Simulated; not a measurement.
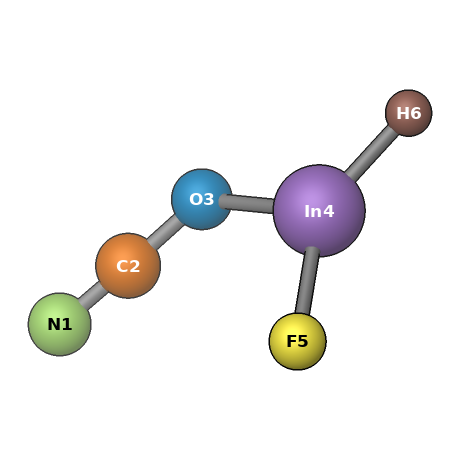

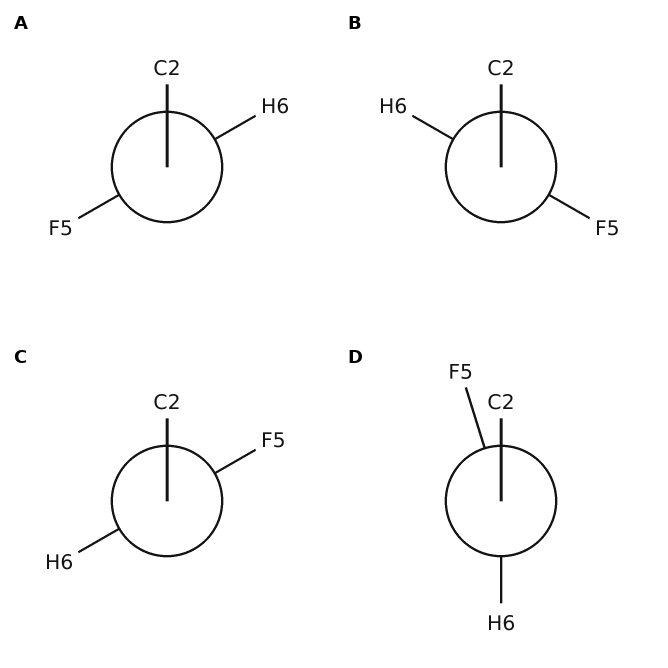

Atoms fade into the background with distance from the viewer. Bonds that would overlap in a projection are set slightly apart. The geometry was computed by an optimisation with PBE0-D4/def2-TZVP.

Question: Which Newman projection shows the view along O3–In4, with O3 in front?

Answer: D. The torsion angle C2–O3–In4–F5 is 0°, synperiplanar (eclipsed).

Cost: the PBE0-D4/def2-TZVP relaxation behind this (6 atoms in its input) needed 42 s (wall time) on 2 threads of Arm Neoverse V1. The host was shared, so the time is rough. The program was a development build.
